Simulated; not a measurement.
SnH4O and related structures: several calculations on one system

## 1. Relaxation

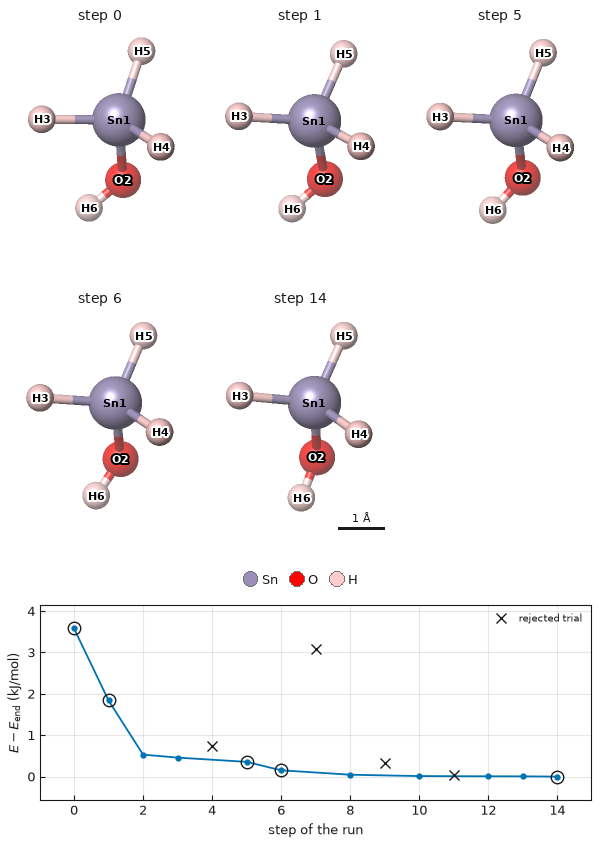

Frames of a relaxation of SnH$_{4}$O, marked on the history of the run. A ball-and-stick model, seen from a free direction.

Computed with RKS PBE0-D4/def2-TZVP. Settings: force threshold 0.005 eV/Å; at most 200 steps.

Q: Describe the path.

A: The largest move after the best rigid fit is that of H6, 0.33 Å. By element the largest moves are H 0.33 Å, O 0.20 Å, Sn 0.10 Å. Near-neighbour distances that change, for instance: Sn1–O2 1.997 → 1.970 Å, Sn1–H4 1.697 → 1.709 Å, Sn1–H3 1.717 → 1.709 Å. Among the angles between lasting bonds that change: O2–Sn1–H3 102.5° → 108.5°, H4–Sn1–H5 115.9° → 112.7°, O2–Sn1–H5 106.3° → 103.1°. Among other motions, groups turn about Sn1–O2 by about 40°. Over 10 accepted moves (14 points after the start) the energy falls by 3.58 kJ/mol. Largest force component: 0.8 eV/Å at the start, 0.0017 eV/Å at the end. The line search rejected the trial steps at points 4, 7, 9, 11 of the run, counted from 0. The forces were under the threshold at step 10 (counted from 0), but the run went on from there. The run took 8 s on 8 threads of Arm Neoverse V1, on a shared host. From step 0 to 1: H3 moves most (0.13 Å), energy −1.74 kJ/mol. From step 1 to 5: O2 moves most (0.06 Å), energy −1.48 kJ/mol. From step 5 to 6: H6 moves most (0.10 Å), energy −0.20 kJ/mol. From step 6 to 14: H6 moves most (0.13 Å), energy −0.15 kJ/mol.

## 2. Relaxation

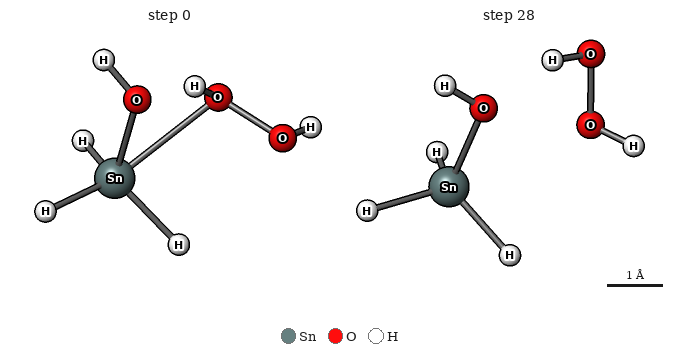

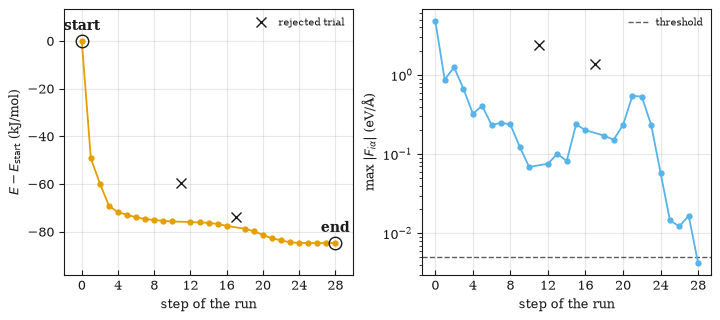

First and last geometry of a relaxation of SnH6O3 (started from a transition state, displaced along its imaginary mode), with the history of the run. A ball-and-stick model, seen at a tilt.

Theory: RKS PBE0-D4/def2-TZVP.

Input
```yaml
crystal:
  periodic: [false, false, false]
  atoms:
    - {symbol: Sn, position_ang: [-0.643000, -0.805372, -0.657497]}
    - {symbol: O, position_ang: [1.371226, -0.554170, -0.360318]}
    - {symbol: H, position_ang: [-0.384767, -1.830390, -1.978814]}
    - {symbol: H, position_ang: [-1.354370, -1.662729, 0.646459]}
    - {symbol: H, position_ang: [-1.530223, 0.571646, -1.167089]}
    - {symbol: H, position_ang: [0.905589, 0.340617, 0.606060]}
    - {symbol: O, position_ang: [0.189599, 0.725230, 1.048892]}
    - {symbol: O, position_ang: [-0.016703, 2.059690, 0.580648]}
    - {symbol: H, position_ang: [1.934839, -1.285132, -0.061423]}
    - {symbol: H, position_ang: [-0.472190, 2.440510, 1.343182]}
basis:
  gaussian: {orbitals: def2-TZVP}
hamiltonian: {xc: pbe0, dispersion: d4}
relax: {f_tol: 0.005, max_steps: 200}
```

Launched with:
```bash
dft run in.yaml --threads 8 --pin off --events-out ev --progress --plain --max-ram 19148MiB
```

What do the curves and the structures tell?

It converged. After 26 accepted moves (28 points after the start) the energy has fallen by 84.7 kJ/mol. Largest force component: 4.8 eV/Å at the start, 0.0042 eV/Å at the end. The line search rejected the trial steps at points 11, 17 of the run, counted from 0. The largest move after the best rigid fit is that of O7, 1.02 Å. Largest moves by element: O 1.02 Å, H 0.61 Å, Sn 0.19 Å. Near-neighbour distances that change, for instance: Sn1–O7 2.439 → 3.593 Å, Sn1–H6 2.304 → 3.042 Å, O2–H6 1.397 → 1.746 Å, Sn1–O8 3.183 → 2.967 Å. Bonds break, among them: Sn1–O7 (2.44 → 3.59 Å). Bond angles that change, for instance: H6–O7–O8 110.1° → 99.3°, O2–Sn1–H5 116.9° → 106.3°, O2–Sn1–H3 92.1° → 102.5°. Among other motions, groups turn about O7–O8 by about 50°, Sn1–O2 by about 45°.

## 3. Reaction

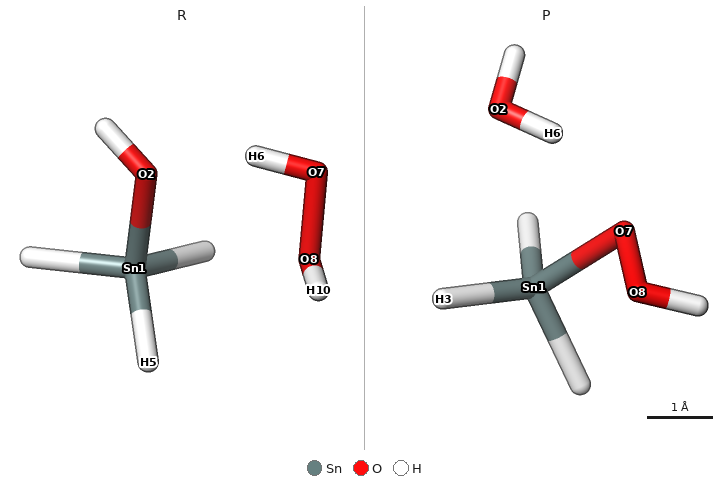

Reactant (R) and product (P) of one elementary step of SnH6O3. A stick model, seen at a tilt.

Stationary points at PBE0-D4/def2-TZVP, single-point energies with CCSD(T)/CBS, SPW92 (LDA), r2SCAN0-D4 (def2-TZVPP where no basis is named). The energies are electronic, without zero-point or thermal terms, and both ends are the minima reached downhill from the saddle, with any fragments still in contact. CCSD(T)/CBS stands for a frozen-core estimate: MP2 correlation extrapolated from def2-TZVPP and def2-QZVPP, CCSD(T) minus MP2 from the smaller set. Elements past krypton carry the basis set's effective core potentials.

R:
```xyz
10

Sn   -0.7106   -0.8500   -0.8268
O     1.1842   -0.4029   -0.3834
H    -0.5377   -2.1533   -1.9309
H    -1.5116   -1.3524    0.5829
H    -1.3541    0.5183   -1.5972
H     1.2010    0.5705    1.0658
O     0.7973    1.1660    1.7370
O    -0.4754    1.3709    1.1267
H     1.7886   -1.1297   -0.5439
H    -0.3818    2.2624    0.7698
```

P:
```xyz
10

Sn   -1.0650   -0.4480   -0.5088
O     1.8977   -1.0563   -0.0065
H    -0.3418   -0.4310   -2.0406
H    -1.0941   -1.9428    0.2978
H    -2.6023    0.3006   -0.5128
H     1.6352   -0.2152    0.4001
O     0.0042    0.7643    0.7107
O    -0.1144    2.0718    0.1229
H     2.2440   -1.5948    0.7079
H    -0.5635    2.5513    0.8293
```

What is the transition state like, and how high is the barrier?

Answer. Counted by bonded pieces, R holds H₂O₂ + SnH₄O and P holds H₂O + SnH₄O₂. From R over the saddle to P, bonds form: Sn1–O7 (3.59 → 2.27 → 2.02 Å), O2–H6 (1.75 → 1.12 → 0.97 Å). Bonds break: Sn1–O2 (2.00 → 2.21 → 3.07 Å), H6–O7 (0.98 → 1.31 → 1.93 Å). The saddle has one imaginary mode, 510i cm⁻¹. With CCSD(T)/CBS the barrier is 0.84 eV from R and 0.74 eV from P, and P lies 0.10 eV above R.

```tsv
level	barrier from R (eV)	barrier from P (eV)	P less R (eV)
CCSD(T)/CBS	0.84	0.74	0.10
SPW92 (LDA)	0.42	0.27	0.14
r2SCAN0-D4	0.79	0.66	0.13
```

Against CCSD(T)/CBS, r2SCAN0-D4 comes closest on the barrier from R (−0.05 eV) and SPW92 (LDA) misses most (−0.42 eV).

Saddle geometry:

```xyz
10

Sn   -0.7206   -0.7202   -0.5908
O     1.4664   -0.5267   -0.3266
H    -0.3587   -1.7625   -1.9166
H    -1.3870   -1.6789    0.6551
H    -1.6066    0.6042   -1.1916
H     1.1152    0.1678    0.4788
O     0.0440    0.6930    1.0126
O    -0.0415    2.0506    0.5766
H     1.9823   -1.2785   -0.0246
H    -0.4934    2.4511    1.3273
```

The saddle point in the same view, with dashed sticks for the bonds that form or break:

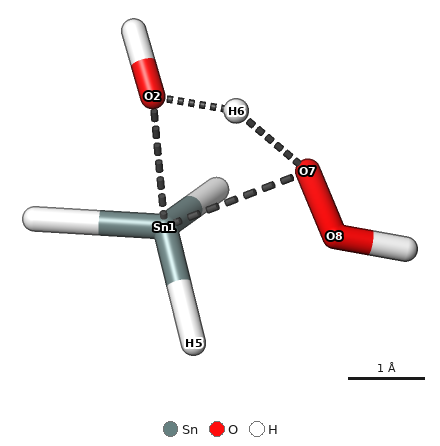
